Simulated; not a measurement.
# Calculations on CH₅BOSi

Part 1: Relaxation

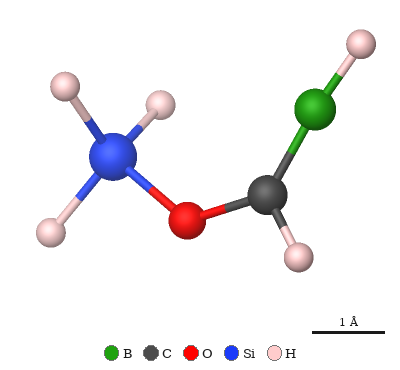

CH5BOSi, before the relaxation. A ball-and-stick model, seen at a tilt.

The run was meant to prepare an end point of a later path (torsion) calculation, from a guessed geometry; whether the relaxed structure still is that end point isn't judged here.

Theory: RKS r2SCAN/6-31G.

The input:
```yaml
crystal:
  periodic: [false, false, false]
  atoms:
    - { symbol: B, position_ang: [-0.06463, 1.75343, -0.8336] }
    - { symbol: C, position_ang: [0.84368, 0.95899, -0.14567] }
    - { symbol: O, position_ang: [0.78482, -0.3009, 0.38969] }
    - { symbol: Si, position_ang: [-0.44004, -1.35114, 0.46954] }
    - { symbol: H, position_ang: [-0.71127, 2.50011, -1.41203] }
    - { symbol: H, position_ang: [1.83546, 1.39075, 0.01959] }
    - { symbol: H, position_ang: [0.26183, -2.44837, 1.11707] }
    - { symbol: H, position_ang: [-0.95392, -1.68395, -0.86388] }
    - { symbol: H, position_ang: [-1.55593, -0.81892, 1.25931] }
basis:
  gaussian: { orbitals: "6-31G" }
hamiltonian:
  xc: r2scan
relax:
  f_tol: 0.015
  max_steps: 40
```

Launched with:
```bash
dft run input.yaml --threads 1 --pin off --max-ram 2048MiB --backend cpu --events-out ev --progress --plain --runs-dir out
```

### What does the optimiser find from here?

After 7 accepted moves (9 points after the start) the energy has fallen by 8.80 kcal/mol. Largest force component: 2.8 eV/Å at the start, 0.011 eV/Å at the end. The line search rejected the trial steps at points 3, 8 of the run, counted from 0. H7 moves most after the best rigid fit: 0.28 Å. Largest moves by element: H 0.28 Å, O 0.21 Å, B 0.09 Å, C 0.08 Å, Si 0.02 Å. Some distances before and after: O3–Si4 1.615 → 1.752 Å, Si4–H8 1.467 → 1.508 Å, Si4–H7 1.455 → 1.492 Å, C2–O3 1.370 → 1.405 Å. Bond angles that change, for instance: C2–O3–Si4 130.5° → 120.6°, O3–Si4–H7 98.4° → 105.5°, O3–Si4–H8 111.6° → 109.5°.

The structure at the end:

```xyz
9

B    -0.0979    1.6811   -0.8032
C     0.9215    0.9798   -0.1345
O     0.9860   -0.2943    0.4545
Si   -0.4186   -1.3409    0.4699
H    -0.8845    2.3436   -1.3721
H     1.8800    1.4974   -0.0324
H     0.0317   -2.6016    1.1280
H    -0.8805   -1.5831   -0.9452
H    -1.5377   -0.6820    1.2348
```

The end point in the same view:

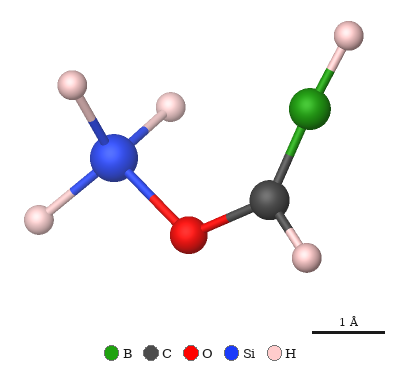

Part 2: Relaxation

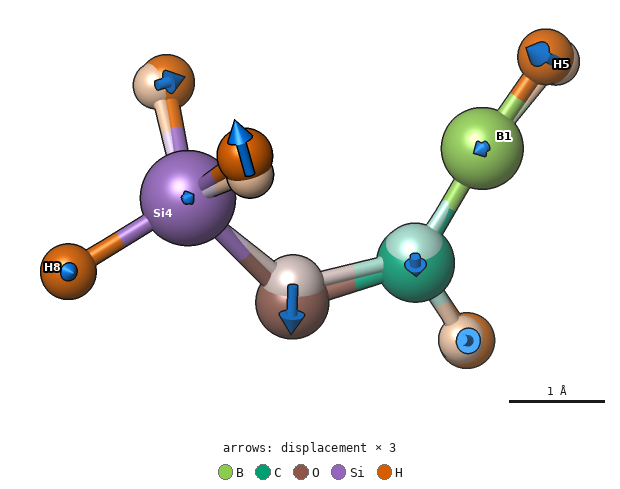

A relaxation of CH5BOSi. The starting structure is drawn faded, the final one solid; blue arrows show the displacements, magnified 3 times. The two geometries are superimposed by the best rigid fit.

The picture is a ball-and-stick view, seen at a tilt.

The run was meant to prepare an end point of a later path (torsion) calculation, from a guessed geometry; whether the relaxed structure still is that end point isn't judged here.

The calculation used RKS r2SCAN/6-31G. Set-up: no spin polarisation; force threshold 0.015 eV/Å; at most 40 steps.

Question: What happened in the run?

Answer: The atom that moves furthest after the best rigid fit is an H atom (0.22 Å). By element the largest moves are H 0.22 Å, O 0.19 Å, C 0.10 Å, B 0.07 Å, Si 0.05 Å. Near-neighbour distances that change, for instance: O–Si 1.615 → 1.751 Å, H–Si 1.455 → 1.508 Å, C–O 1.370 → 1.405 Å, B–H 1.145 → 1.175 Å. Bond angles that change, for instance: O–Si–H 98.4° → 109.7°, C–O–Si 130.5° → 120.6°, O–Si–H 111.6° → 105.4°. The energy falls by 10.6 kcal/mol in 9 geometry steps. Largest force component: 3.5 eV/Å at the start, 0.0051 eV/Å at the end.

Part 3: Path

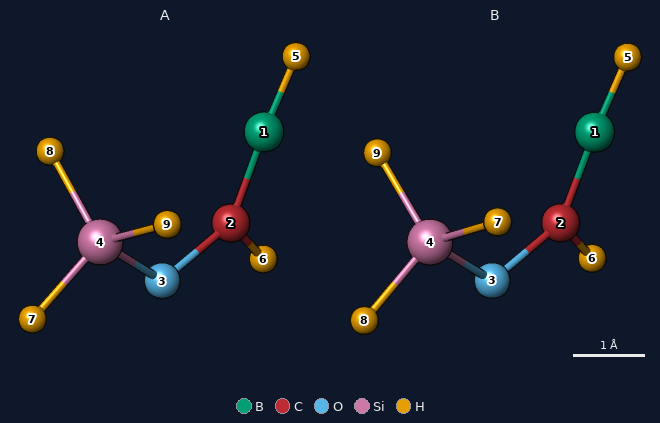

The two relaxed end points of a path for CH₅BOSi. A ball-and-stick model, seen from a free direction.

The calculation used RKS r2SCAN/6-31G.

Set-up: 9 movable images; climbing image; force threshold 0.05 eV/Å; iteration limit 41.

Start:
```xyz
9

B    -0.0988    1.6811   -0.8032
C     0.9211    0.9801   -0.1348
O     0.9863   -0.2939    0.4542
Si   -0.4179   -1.3411    0.4701
H    -0.8859    2.3433   -1.3718
H     1.8795    1.4980   -0.0331
H     0.0330   -2.6016    1.1281
H    -0.8803   -1.5834   -0.9448
H    -1.5370   -0.6825    1.2354
```

End:
```xyz
9

B    -0.0784    1.8631   -0.1159
C     0.9109    0.9082   -0.4116
O     0.9567   -0.4932   -0.3215
Si   -0.4241   -1.3954    0.2673
H    -0.8385    2.7328    0.1010
H     1.8589    1.2978   -0.7950
H    -0.7537   -0.9598    1.6725
H    -0.0131   -2.8285    0.2155
H    -1.6186   -1.1250   -0.6122
```

Predict the minimum-energy path and its barrier.

The barrier is about 1.05 kcal/mol in both directions, with image 5 at the top; the ends have the same energy. The motion is a rotation about the O3–Si4 bond by about 120°. No bond forms or breaks between the ends. Among the angles between lasting bonds that change up to the highest image: O3–Si4–H7 105.5° → 109.2°, O3–Si4–H9 109.8° → 107.5°. The band is converged. At the top, the vibrational analysis gives one imaginary mode (138i cm⁻¹), as a transition state must have.

Energies of the converged images:

```json
{"image": "0", "path (Å)": "0.00", "E (kcal/mol)": "0.00"}
{"image": "1", "path (Å)": "0.44", "E (kcal/mol)": "0.01"}
{"image": "2", "path (Å)": "0.88", "E (kcal/mol)": "0.09"}
{"image": "3", "path (Å)": "1.31", "E (kcal/mol)": "0.36"}
{"image": "4", "path (Å)": "1.75", "E (kcal/mol)": "0.80"}
{"image": "5", "path (Å)": "2.19", "E (kcal/mol)": "1.05"}
{"image": "6", "path (Å)": "2.61", "E (kcal/mol)": "0.83"}
{"image": "7", "path (Å)": "3.03", "E (kcal/mol)": "0.40"}
{"image": "8", "path (Å)": "3.45", "E (kcal/mol)": "0.11"}
{"image": "9", "path (Å)": "3.87", "E (kcal/mol)": "0.02"}
{"image": "10", "path (Å)": "4.29", "E (kcal/mol)": "0.00"}
```

The geometry at the top of the path:

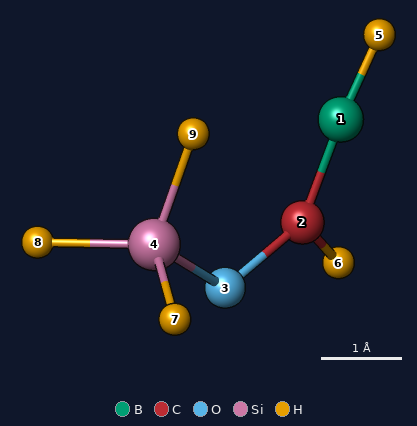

Wall time of the runs: r2SCAN/6-31G relaxation (2 runs, 9 atoms), 43 s each; r2SCAN/6-31G vibrational analysis, 2.2 min; r2SCAN/6-31G path search (9 atoms), 7.3 min. They ran on one thread of Arm Neoverse V1. This isn't a like-for-like benchmark. The hosts were shared with other jobs. The program was a development build.
